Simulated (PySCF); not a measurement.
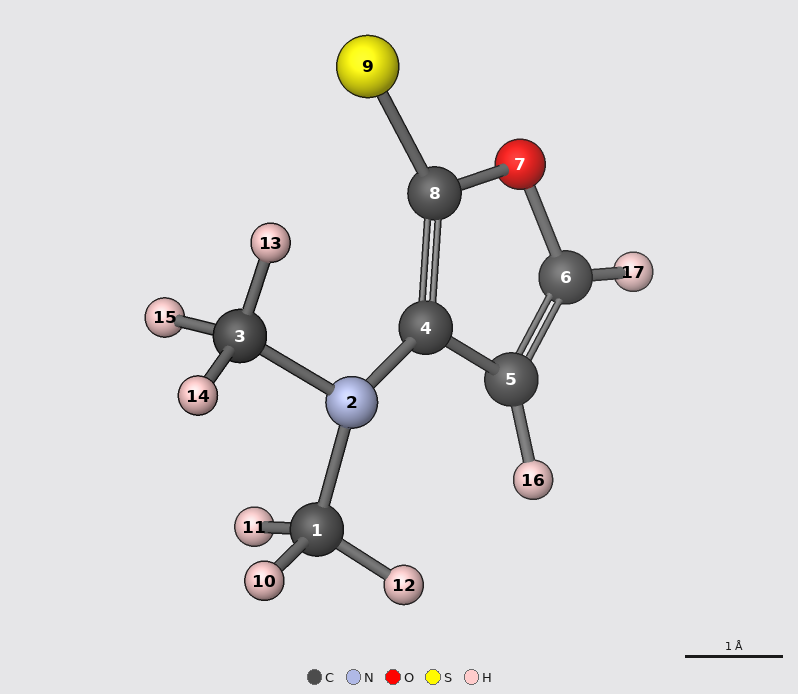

Numbered structure. The species has charge −1 and is a spin singlet. Geometry: an image of a reaction path computed with GFN2-xTB, not a minimum.

Which atoms are bonded, and how long are the bonds? Leave out bonds to hydrogen.

```tsv
bond	length (Å)	order
C1–N2	1.445	single
N2–C3	1.446	single
N2–C4	1.422	single
C4–C5	1.417	aromatic
C4–C8	1.393	aromatic
C5–C6	1.361	aromatic
C6–O7	1.353	aromatic
O7–C8	1.370	aromatic
C8–S9	1.698	single
```

Cost: the PBE0/pcSseg-1 NMR shielding run behind this (17 atoms in its input) took 24 s of wall time on one thread of Arm Neoverse V2, with a peak memory of 0.91 GiB. The host was shared, so the time is rough.
